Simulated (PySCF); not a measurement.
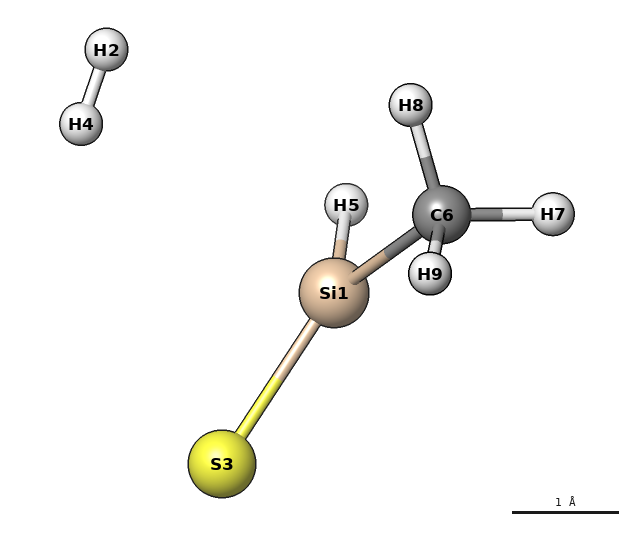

The geometry was computed by an optimisation with PBE0-D4/def2-TZVP. No frequency run is at hand to confirm it as a minimum.

Which atoms are bonded, and how long are the bonds?

```tsv
bond	length (Å)
Si1–S3	1.942
Si1–H5	1.488
Si1–C6	1.852
H2–H4	0.748
C6–H7	1.095
C6–H8	1.094
C6–H9	1.090
```

Time and hardware: the PBE0-D4/def2-TZVP run behind this (9 atoms in its input) took 2.9 min on 4 threads of Arm Neoverse V2. The host was shared with other jobs, which can slow a run.
